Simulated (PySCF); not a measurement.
C$_{4}$H$_{9}$CuS (SMILES [H][Cu]<-[S]1CCCC1)

```yaml
atoms:
  - { symbol: Cu, position_ang: [0.4163, 1.4671, -2.2019] }
  - { symbol: S, position_ang: [0.4542, 1.5266, 0.0578] }
  - { symbol: C, position_ang: [1.4020, -0.0256, 0.3827] }
  - { symbol: C, position_ang: [0.3893, -1.0519, 0.8800] }
  - { symbol: C, position_ang: [-0.9412, -0.7497, 0.2017] }
  - { symbol: C, position_ang: [-1.1740, 0.7402, 0.3815] }
  - { symbol: H, position_ang: [2.1896, 0.1951, 1.1161] }
  - { symbol: H, position_ang: [1.8768, -0.3325, -0.5592] }
  - { symbol: H, position_ang: [0.7407, -2.0744, 0.6730] }
  - { symbol: H, position_ang: [0.2740, -0.9615, 1.9726] }
  - { symbol: H, position_ang: [-0.8808, -0.9818, -0.8751] }
  - { symbol: H, position_ang: [-1.7689, -1.3366, 0.6295] }
  - { symbol: H, position_ang: [-1.9061, 1.1653, -0.3181] }
  - { symbol: H, position_ang: [-1.4773, 0.9899, 1.4097] }
  - { symbol: H, position_ang: [0.3724, 1.3536, -3.7063] }
```

Geometry: PBE0-D3(BJ)/def2-SVP.

The calculation used PySCF 2.14.0, CAM-B3LYP/def2-SVPD, SCF density, gas phase.

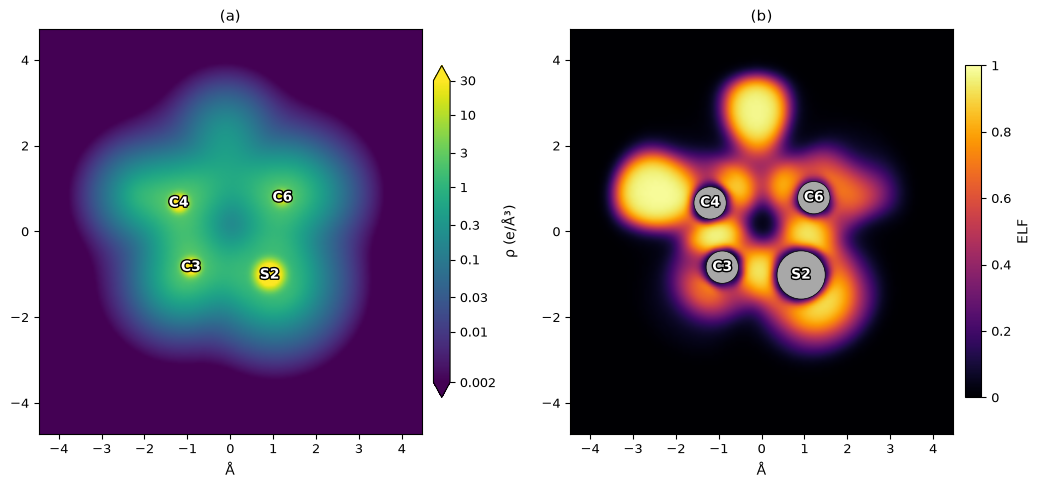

Figure 1. (a) electron density; (b) electron localisation function on the plane of atoms S2, C3 and C4. Grey discs cover the atomic cores in the ELF map.

**Read the bonding off the picture.**

- Atoms in the plane: S and C.
- C–C (1.53 Å): ρ is about 1.7 e/Å³ halfway; the ELF peaks at about 0.95 between the atoms; a shared electron pair.
- C–S (1.84 Å): ρ is about 1.2 e/Å³ halfway; the ELF peaks at about 0.95 between the atoms: localised, covalent bonding.

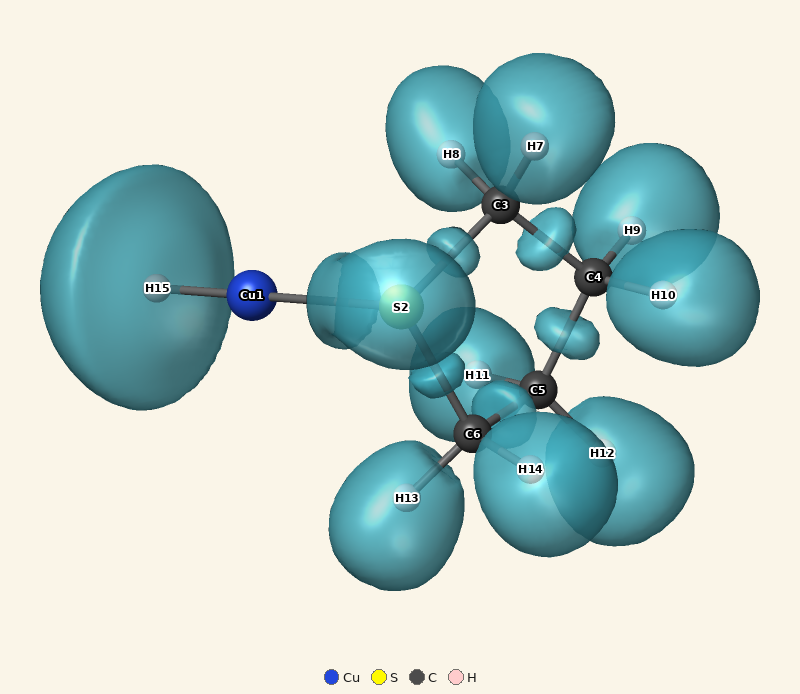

Figure 2. Isosurface of the ELF at 0.85 (cyan), seen across its widest extent. Only the valence region is drawn (cores and ρ < 0.01 e/Å³ removed).

**Where are the electrons localised?**

The ELF exceeds this value in three regions between bonded C–C atoms (shared pairs), two regions between bonded C–S atoms (shared pairs), nine regions around hydrogen nuclei and one lobe on S, pointing away from the bonds (lone pairs). Along the contacts the grid gives the following. C–C (1.52 Å): the ELF peaks at about 0.95 between the atoms (a shared electron pair).

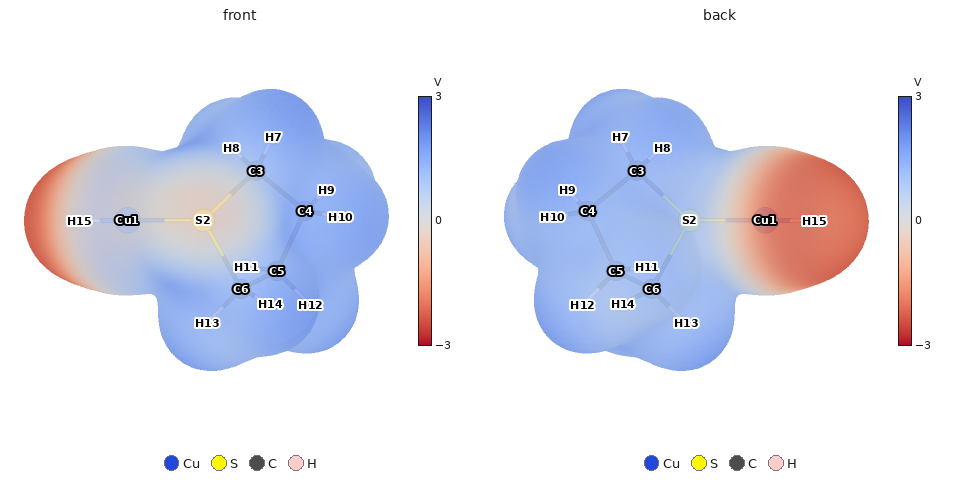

Figure 3. The electrostatic potential painted on the density surface at 0.004 e/bohr³, seen from the front and from behind; the colour scale runs from red (negative) to blue (positive).

**Where is the surface potential most negative and most positive?**

The most negative region (about −2.1 V) lies over H15, the most positive (about +1.7 V) over H7 and H14.

Cost: the TDDFT CAM-B3LYP/def2-SVPD run behind this (15 atoms in its input) needed 90 s (wall time) on one thread of Arm Neoverse V1, with a peak memory of 1.1 GiB. The host was shared, so the time is rough.
